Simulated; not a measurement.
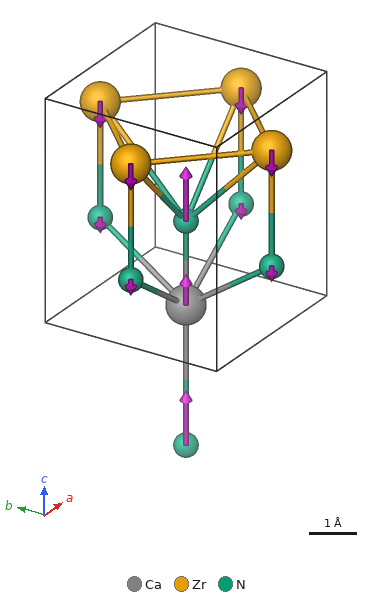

A relaxation of solid CaZr₂N₃ (a generated structure, set up in P4mm) (coarse preliminary run). The starting structure is drawn; purple arrows show the displacements (the part carried along by the change of the cell is left out), at their true length.

The picture is a ball-and-stick view of the cell of the calculation, seen from a free direction.

Method: DFT PBE, scalar-relativistic, plane waves, PAW.

Input file:
```yaml
crystal:
  lattice:
    - [4.34329365, 0.0, 0.0]
    - [0.0, 4.34329365, 0.0]
    - [0.0, 0.0, 5.32086015]
  atoms:
    - { symbol: Ca, position: [0.5, 0.5, 0.01889541] }
    - { symbol: Zr, position: [0.5, 0.0, 0.81685434] }
    - { symbol: Zr, position: [0.0, 0.5, 0.81685434] }
    - { symbol: "N", position: [0.5, 0.5, 0.39362879] }
    - { symbol: "N", position: [0.5, 0.0, 0.30015174] }
    - { symbol: "N", position: [0.0, 0.5, 0.30015174] }
basis:
  ecutwfc: 420
kpoints:
  mp_grid: { grid: [4, 4, 4] }
hamiltonian:
  xc: pbe
scf:
  occupations: { method: gaussian, width: 0.1 }
  lower_state_search: "off"
output:
  forces: true
  stress: true
  eigenvalues: true
relax:
  adjacent_minimum: "off"
  f_tol: 0.04
  max_steps: 70
  cell: { stress_tol: 0.4 }
```

Run as
```bash
dft run input.yaml --threads 1 --pin off --max-ram 2560MiB --backend cpu --events-out ev --progress --plain --runs-dir out
```

Question: Describe the change and its energy.

Answer: N4 moves most relative to the cell: 1.30 Å along +c. Largest moves by element: N 1.30 Å, Ca 0.74 Å, Zr 0.64 Å. Cell: a = b 4.343 → 4.761 Å (+9.6 %), c 5.321 → 4.410 Å (−17.1 %). Volume −0.4 %. Among the contacts that change: Ca1–Zr2 4.769 → 3.203 Å, Ca1–N4 3.327 → 2.192 Å, Ca1–Zr2 (another image) 2.423 → 3.288 Å, Zr2–N4 3.128 → 2.382 Å. Among the angles between lasting bonds that change: N5–Ca1–N5 110.9° → 174.3°, Ca1–N5–Ca1 110.9° → 174.3°, N4–Ca1–N5 55.4° → 87.2°. The space group stays P4mm (No. 99). After 13 accepted moves (16 points after the start) the energy has fallen by 2895 meV per atom. The largest force component goes from 4.8 to 0.0065 eV/Å. Pressure: −1.46 GPa at the start and −0.03 GPa at the end. The line search rejected the trial step at point 9 of the run, counted from 0. The SCF was repeated twice at an unchanged geometry on a basis and grid sized afresh for the cell, which shifted the energy by 7.2 meV per atom at most.

Run time: the PBE cell relaxation behind this (6 atoms in its input) needed 2 min of wall time on one thread of AMD EPYC 7R43 (Zen 3), with a peak memory of 0.41 GiB. The host was shared, so the time is rough. The program was a development build.
